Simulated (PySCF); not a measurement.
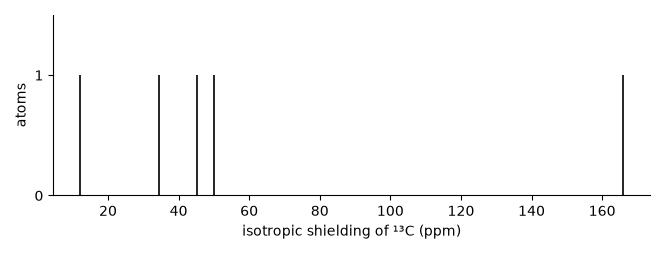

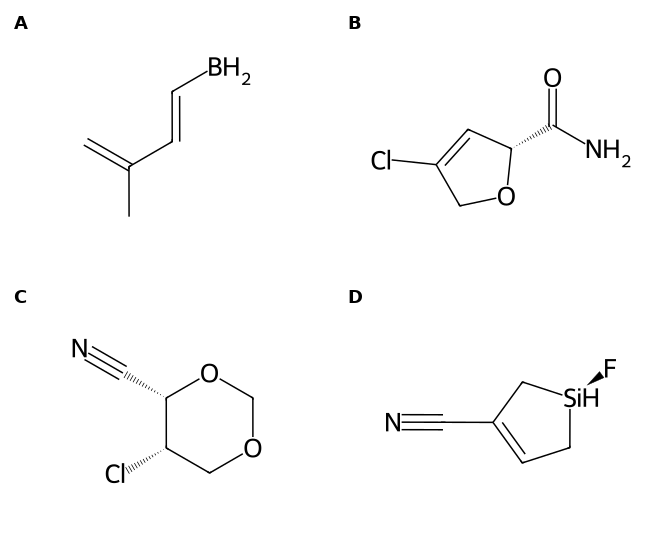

The sticks are computed shieldings of one of the molecules, for one fixed geometry (GFN2-xTB) with near-equal lines merged to their mean. Low shielding means a high chemical shift. Method: GIAO PBE0/pcSseg-1 NMR shielding, non-relativistic, gas phase (PySCF 2.14.0).

Which molecule gives this pattern?

A, `B/C=C/C(=C)C`. Its 5 C atoms give lines at 12.1, 34.5, 45.2, 50.0, 165.8 ppm.

The geometry is semi-empirical. Around B, Si such bond lengths and angles can be off by a tenth of an ångström or more and by several degrees, and values that hang on the shape move with them.

Time and hardware: 4 timed runs behind this (PBE0/pcSseg-1 NMR shielding; inputs of 14 to 15 atoms) took 35 to 93 s of wall time each, on one thread of Arm Neoverse N1 or Intel Xeon at 2.5 GHz. The hosts were shared, so the times are rough.
